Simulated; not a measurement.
# Resistivity from frozen vibrations: Li(100) with 4 thermally displaced layers, 2x2

How much do lattice vibrations at 180 K scatter the electrons of Li? Layers with random displacements are laid between perfect leads, and the resistance is followed against their length.

Main program and level: unnamed code; plane-wave DFT, PBE, PAW files; ballistic transport by layer matching (Landauer), zero bias; PAW set soft_1.

## Step 1: The structure

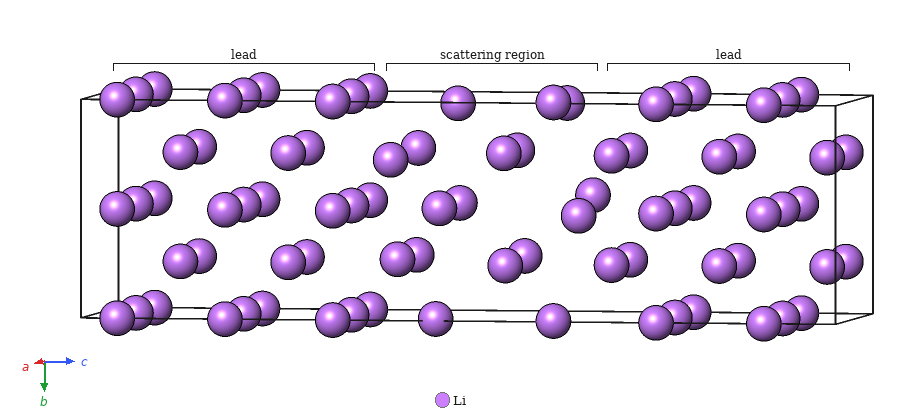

The cell as given, from the side, with the c axis across the page (lithium purple). Some periodic images of atoms are drawn too.

The cell holds 56 atoms: 56 Li. Its edges and angles: a = 7.020 Å, b = 7.020 Å, c = 24.570 Å, α = 90.0°, β = 90.0°, γ = 90.0°. It derives from Li. Regions: lead, 40 atoms (40 Li); scattering region, 16 atoms (16 Li). The structure is stacked along c, and the current runs across the ab planes.

## Step 2: With 4 displaced layers

Each atom of 4 layers is moved at random, by amounts drawn from a normal law 0.1871 Å wide in each direction from the Debye model (344 K) at 180 K. The layers about the cell's end stay perfect and serve as the lead. Disorder leaves little or no symmetry, which makes such runs dear. Energies from -0.05 to 0.05 eV in steps of 0.05 eV are too few for the program's thermal sum, so it prints no conductance; for a metal the transmission near the Fermi level serves, at a fraction of the cost.

input.yaml

```yaml
crystal:
  lattice:
    - [7.02, 0.0, 0.0]
    - [0.0, 7.02, 0.0]
    - [0.0, 0.0, 24.57]
  atoms:
    - { symbol: Li, position: [0.0, 0.0, 0.0357142857] }
    - { symbol: Li, position: [0.0, 0.5, 0.0357142857] }
    - { symbol: Li, position: [0.5, 0.0, 0.0357142857] }
    - { symbol: Li, position: [0.5, 0.5, 0.0357142857] }
    - { symbol: Li, position: [0.25, 0.25, 0.1071428571] }
    - { symbol: Li, position: [0.25, 0.75, 0.1071428571] }
    - { symbol: Li, position: [0.75, 0.25, 0.1071428571] }
    - { symbol: Li, position: [0.75, 0.75, 0.1071428571] }
    - { symbol: Li, position: [0.0, 0.0, 0.1785714286] }
    - { symbol: Li, position: [0.0, 0.5, 0.1785714286] }
    - { symbol: Li, position: [0.5, 0.0, 0.1785714286] }
    - { symbol: Li, position: [0.5, 0.5, 0.1785714286] }
    - { symbol: Li, position: [0.25, 0.25, 0.25] }
    - { symbol: Li, position: [0.25, 0.75, 0.25] }
    - { symbol: Li, position: [0.75, 0.25, 0.25] }
    - { symbol: Li, position: [0.75, 0.75, 0.25] }
    - { symbol: Li, position: [0.0, 0.0, 0.3214285714] }
    - { symbol: Li, position: [0.0, 0.5, 0.3214285714] }
    - { symbol: Li, position: [0.5, 0.0, 0.3214285714] }
    - { symbol: Li, position: [0.5, 0.5, 0.3214285714] }
    - { symbol: Li, position: [0.2533516989, 0.2464783667, 0.3977349426] }
    - { symbol: Li, position: [0.2527964129, 0.7357201995, 0.3956112432] }
    - { symbol: Li, position: [0.7847618539, 0.2752471541, 0.3874971208] }
    - { symbol: Li, position: [0.7162665684, 0.7333848351, 0.3931719035] }
    - { symbol: Li, position: [0.9380196493, 0.9941674819, 0.4547961935] }
    - { symbol: Li, position: [0.9804793176, 0.4854912189, 0.461876604] }
    - { symbol: Li, position: [0.5109731902, 0.027791178, 0.4633067259] }
    - { symbol: Li, position: [0.5364269953, 0.4822673319, 0.466963002] }
    - { symbol: Li, position: [0.2740845839, 0.2525061669, 0.5300513998] }
    - { symbol: Li, position: [0.2254287717, 0.7377980079, 0.5373914089] }
    - { symbol: Li, position: [0.7230857373, 0.2444238263, 0.5345015433] }
    - { symbol: Li, position: [0.7644177872, 0.7557223534, 0.5384209934] }
    - { symbol: Li, position: [0.9825703268, 0.9965447776, 0.6131140315] }
    - { symbol: Li, position: [0.0398116821, 0.4664360042, 0.6186737062] }
    - { symbol: Li, position: [0.535878162, 0.0208280919, 0.609157092] }
    - { symbol: Li, position: [0.4916314888, 0.5388677149, 0.6220732276] }
    - { symbol: Li, position: [0.25, 0.25, 0.6785714286] }
    - { symbol: Li, position: [0.25, 0.75, 0.6785714286] }
    - { symbol: Li, position: [0.75, 0.25, 0.6785714286] }
    - { symbol: Li, position: [0.75, 0.75, 0.6785714286] }
    - { symbol: Li, position: [0.0, 0.0, 0.75] }
    - { symbol: Li, position: [0.0, 0.5, 0.75] }
    - { symbol: Li, position: [0.5, 0.0, 0.75] }
    - { symbol: Li, position: [0.5, 0.5, 0.75] }
    - { symbol: Li, position: [0.25, 0.25, 0.8214285714] }
    - { symbol: Li, position: [0.25, 0.75, 0.8214285714] }
    - { symbol: Li, position: [0.75, 0.25, 0.8214285714] }
    - { symbol: Li, position: [0.75, 0.75, 0.8214285714] }
    - { symbol: Li, position: [0.0, 0.0, 0.8928571429] }
    - { symbol: Li, position: [0.0, 0.5, 0.8928571429] }
    - { symbol: Li, position: [0.5, 0.0, 0.8928571429] }
    - { symbol: Li, position: [0.5, 0.5, 0.8928571429] }
    - { symbol: Li, position: [0.25, 0.25, 0.9642857143] }
    - { symbol: Li, position: [0.25, 0.75, 0.9642857143] }
    - { symbol: Li, position: [0.75, 0.25, 0.9642857143] }
    - { symbol: Li, position: [0.75, 0.75, 0.9642857143] }
kpoints:
  mp_grid: { grid: [3, 3, 1] }
hamiltonian:
  xc: pbe
  pseudopotentials: { kind: paw, paw: { folder: soft_1 } }
scf:
  occupations: { method: fermi_dirac, width: 0.1 }
output:
  transmission: { leads: [[0, 4]], kmesh: [6, 6], e_range: [-0.05, 0.05], de: 0.05 }
  write_potential: true
  write_density: true
  volumetric_format: npy
  elf: true
```

Started as:

```
$ dft run input.yaml --threads 4 --pin off --max-ram 15360MiB --backend cpu --events-out ev --progress --plain --runs-dir out
```

Numbers of over 12 decimals in the logs are rounded to 6 here.

The program printed:

```text
Engine: dft, aarch64-unknown-linux-gnu
Pseudopotentials: kind: paw
Pseudopotential: Li, paw, valence charge 3, recommended cutoff 420 eV (normal), soft_1/Li.paw
Functional definition: PBE
  parameter kappa = 0.804
  parameter beta = 0.066725
  exchange = pbe_x(kappa = kappa, mu = beta*pi^2/3)
  correlation = pbe_c(beta = beta)
Crystal: 56 atoms, lattice volume = 1210.819 Å³
Basis set: ecut = 420 eV, 23719 PW (Γ)
Bands: 140, of which v1, the nominal top of the filled ones, is band 84 counted from 1 (83 counted from 0)
Symmetry: 1 space group operations
Space group: P1 (ITA 1), of the structure as read, at distance tolerance 1.1e-4 Å
k-points: 5 of 9 (time reversal used)
Non-local potential: Li, projectors of the file, l = 0: 3, l = 1: 2, l = 2: 1
PAW form: soft (Blöchl's): semilocal exchange-correlation on the pseudo side does not see the compensation charge
PAW one-centre angular grid: Li, 110 points (default); XC on 96 Gauss nodes
Initial density: superposition of atomic densities (chi_scale 0.1, normalization cell)
Initial wavefunctions: pseudopotential atomic-orbital guess
Functional: x = pbe(κ = 0.804, μ = 0.219515), c = pbe(β = 0.066725)
SCF iter   1: F=—  HF=-11463.002825 eV  |F-HF|=—  |Δ(HF+E_count)|=         —  Δρ=4.79e-3  dr2=1.78e0  ethr=3.10e-3  ⟨swp⟩=10.4  Hψ=4328  notcnv=0  defer=88
preconditioner: auto → Kerker (q_TF=auto, 1.963 Å⁻¹)  [metal: Δε(μ)=0.072 eV  Ē_g=3.814 eV  σ=0.100 eV  W_gap=0.18  n_scr=138 (ndim 8)  ℏωp=8.0 eV  f_vac=0.000  D(μ)=25.86/eV (n_scr^D=138)]
SCF iter   2: F=—  HF=-11462.426376 eV  |F-HF|=—  |Δ(HF+E_count)|=   5.76e-1  Δρ=3.33e-3  dr2=7.77e-1  ethr=1.06e-3  ⟨swp⟩=2.6  Hψ=845  notcnv=0  defer=112
SCF iter   3: F=—  HF=-11462.244653 eV  |F-HF|=—  |Δ(HF+E_count)|=   1.82e-1  Δρ=4.71e-4  dr2=3.93e-2  ethr=4.62e-4  ⟨swp⟩=2.0  Hψ=850  notcnv=0  defer=112
SCF iter   4: F=—  HF=-11462.239513 eV  |F-HF|=—  |Δ(HF+E_count)|=   5.14e-3  Δρ=2.14e-4  dr2=1.83e-3  ethr=2.34e-5  ⟨swp⟩=1.0  Hψ=587  notcnv=0  defer=112
SCF iter   5: F=—  HF=-11462.239253 eV  |F-HF|=—  |Δ(HF+E_count)|=   2.60e-4  Δρ=6.41e-5  dr2=1.66e-4  ethr=1.09e-6  ⟨swp⟩=1.0  Hψ=587  notcnv=0  defer=112
SCF iter   6: F=—  HF=-11462.239235 eV  |F-HF|=—  |Δ(HF+E_count)|=   1.79e-5  Δρ=1.03e-5  dr2=5.37e-6  ethr=9.90e-8  ⟨swp⟩=2.0  Hψ=1014  notcnv=0  defer=112
SCF iter   7: F=—  HF=-11462.239287 eV  |F-HF|=—  |Δ(HF+E_count)|=   5.24e-5  Δρ=2.33e-6  dr2=2.05e-7  ethr=3.20e-9  ⟨swp⟩=1.8  Hψ=724  notcnv=0  defer=113
SCF iter   8: F=-11462.239287 eV  HF=-11462.239287 eV  |F-HF|=1.35e-8  |Δ(HF+E_count)|=   1.30e-8  Δρ=4.40e-7  dr2=1.77e-8  ethr=5.95e-11  ⟨swp⟩=14.0  Hψ=2931  notcnv=0
SCF 1 converged in 8 iterations: F = -11462.239287 eV  dr2 = 1.77e-8
  greatest PAW one-centre occupation: 1.000 electrons in one spin orbital (limit 2), on the Li atom at site 30 (counted from 0), in its partial waves of l = 0
transmission: 72 of 640 steps passed
transmission: 132 of 640 steps passed
[...]
transmission: 640 of 640 steps passed
SCF converged after 8 iterations
Free energy (F): -11462.239287 eV
Harris-Foulkes:  -11462.239287 eV  (|F-HF|=1.35e-8)
Internal energy: -11461.379638 eV  (E = F + TS)
E sigma→0 (E₀):  -11461.809463 eV
Entropy (-TS):   -0.859649 eV (-15.351 meV/atom)
Fermi energy:    0.766886 eV
--- Per-component energies (eV) ---
  E_band       = -5162.025718
  E_kinetic    = 867.142317
  E_local      = -7984.724795  (includes V_loc(G=0)·N_el)
  E_nonlocal   = -1109.775511
  E_hartree    = 2311.155823
  E_xc         = -455.637294
  E_vxc        = -587.605850  (∫ρ·V_xc dr)
  E_paw        = -1344.388158  (= ΣΔE_a)
  E_vpaw       = -969.387292  (= ΣTr[D̂ρ^β])
  E_aug_tail   = 0.014367  (compensation charges beyond the density's cutoff)
  E_ewald      = -3745.166387
  E_smearing   = -0.859649  (= −TS)
  E_closure    = 0.000000  (closes the sum)
  Σ components = -11462.239287   (vs F -11462.239287, Δ=0.00e0)
--- Band table (eV; the first three rows and the last of 5) ---
  k-point 0: bands = [... 80 lower, 0.3572, 0.3670, 0.4020, 0.4147, 0.4282, 0.9221, 0.9266, 0.9285, ... 52 higher]
  k-point 1: bands = [... 80 lower, 0.6077, 0.6252, 0.6378, 0.6633, 0.7423, 0.7426, 0.7834, 0.7928, ... 52 higher]
  k-point 2: bands = [... 80 lower, 0.6018, 0.6232, 0.6418, 0.6491, 0.7430, 0.7486, 0.7852, 0.8050, ... 52 higher]
  k-point 4: bands = [... 80 lower, 0.2754, 0.3037, 0.8443, 0.8760, 1.0433, 1.0693, 1.3933, 1.4127, ... 52 higher]
--- Transmission ---
  basis      : 437 plane waves across, 32 finite elements along
  points     : 20, standing for a mesh of 6 x 6
  energies   : 3 from -0.050000 to 0.050000 eV about the Fermi level, 0.050000 eV apart; the leads are filled to 0.000000 eV, and channels, transmission and decay are at 0.000000 eV
  crystal 0  : Li4, at the sites [0, 4], period 1.7550 Å, over 17.55 Å; its Hamiltonian steps by up to 8.9 meV
    offset         : up to 0.0000 Å between an atom of the period and one for which it stands
    channels       : 4.916667e0 a spin
    conductance    : none, the energies end too early or step too widely for 300 K: set another output.transmission.e_range or a lower de, or, where they end at an eighth of basis.ecutwfc, a higher one
  junction   : crystal 0 to crystal 0, 0.70 to 23.51 Å
    transmission   : 4.488709e0 a spin
    conductance    : none, the energies end too early or step too widely for 300 K: set another output.transmission.e_range or a lower de, or, where they end at an eighth of basis.ecutwfc, a higher one
```

It took 13 min on 4 threads of Arm Neoverse V1, shared host; peak memory 3.1 GiB; 42 min of CPU time.

Reading the cycles: dr2 is the Hartree energy of the density residual (eV), the measure of convergence; HF is the Harris–Foulkes estimate of the energy, which meets the free energy F at convergence.

Numbers from this step:

```
free energy                                    : -11462.2393 eV
energy at zero smearing                        : -11461.8095 eV
Fermi energy                                   : 0.7669 eV
cell area                                      : 49.28 Å²
transmission per spin nearest the Fermi level  : 4.489
open channels per spin nearest the Fermi level : 4.917
step of the lead's potential                   : 8.9 meV
```

Per spin. Transmission, zone mean against energy, zero at the Fermi level:

| energy (eV) | transmission, zone mean |
| --- | --- |
| -0.0500 | 4.39 |
| 0.0000 | 4.49 |
| 0.0500 | 4.59 |

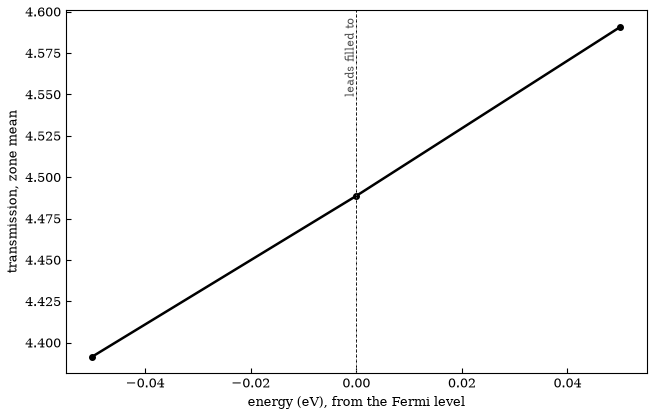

Transmission, zone mean against energy.

Per spin. The open channels, zone mean, lead by energy, zero at the Fermi level:

| energy (eV) | open channels, zone mean, lead |
| --- | --- |
| -0.0500 | 4.69 |
| 0.0000 | 4.92 |
| 0.0500 | 4.92 |

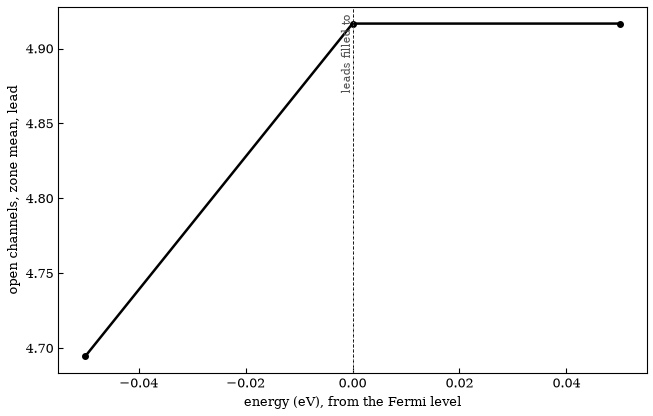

Open channels, zone mean, lead, plotted against energy.

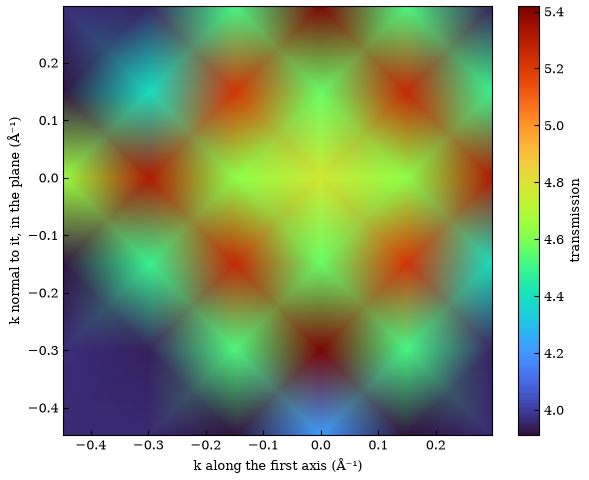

Transmission over k1 and k2. At 0.0000 eV from the Fermi level.

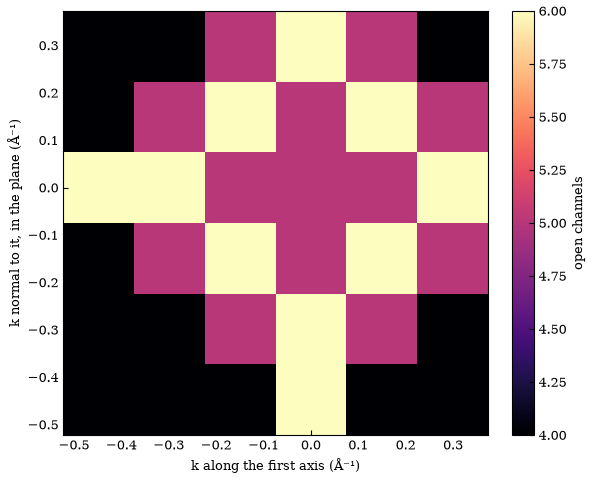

Open channels over k1 and k2. At 0.0000 eV from the Fermi level.

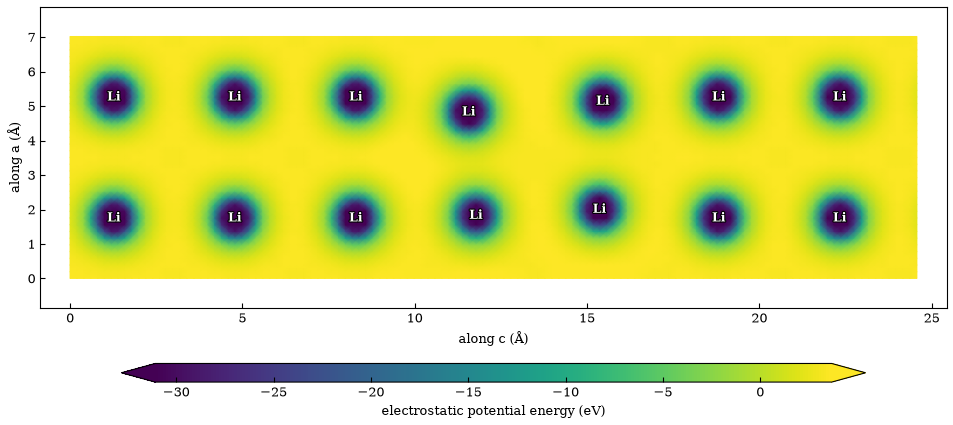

Electrostatic potential energy in the ca plane at fractional y = 0.000, with atoms of Li within 0.2 Å of it. With pseudopotentials it is smooth inside the atoms' cores, unlike the true potential. The map starts off the cell's origin, so that atoms lie inside it.

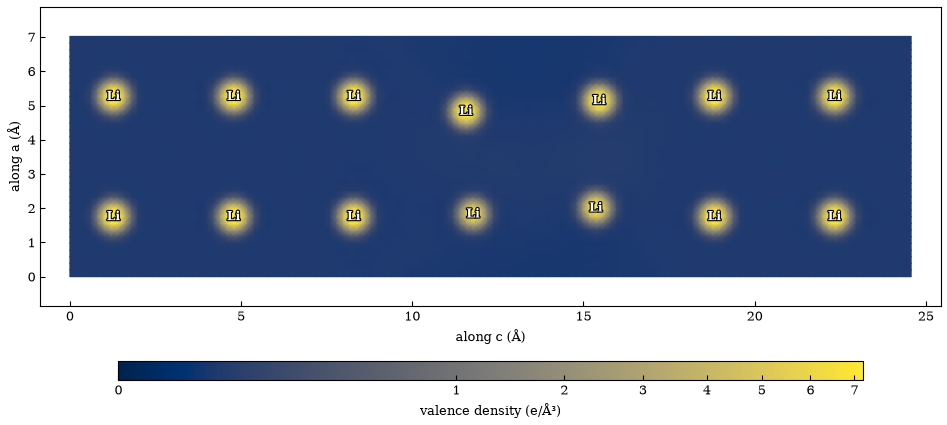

Valence density in the ca plane at fractional y = 0.000, with atoms of Li within 0.2 Å of it. It is the smooth field of the valence electrons, not physical close to the nuclei. The map starts off the cell's origin, so that atoms lie inside it. The colour scale is stretched toward low values.

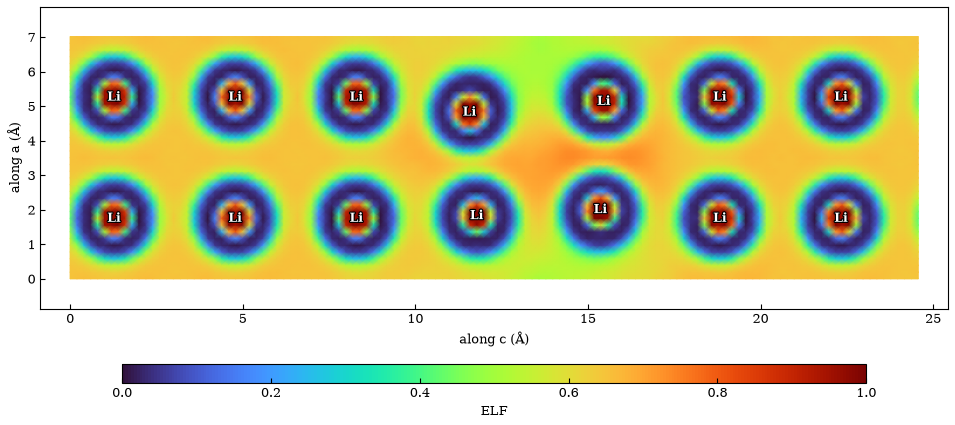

ELF in the ca plane at fractional y = 0.000, with atoms of Li within 0.2 Å of it. It is the smooth field of the valence electrons, not physical close to the nuclei. The map starts off the cell's origin, so that atoms lie inside it.

Over the solved energies the transmission per spin lies between 4.39 and 4.59, out of 4.84 channels of the lead on average (up to 4.92).

(Continued in part 2 of 3.)

[Logs are printed without paths, hosts, clocks, repeated set-up lines and the standing remarks that a program may print on its own settings, such as how far it seeks lower states.]

[Hosts, paths, dates, database ids (printed as entryN), source tags and the programs' standing remarks are cut or masked in the printed files.]
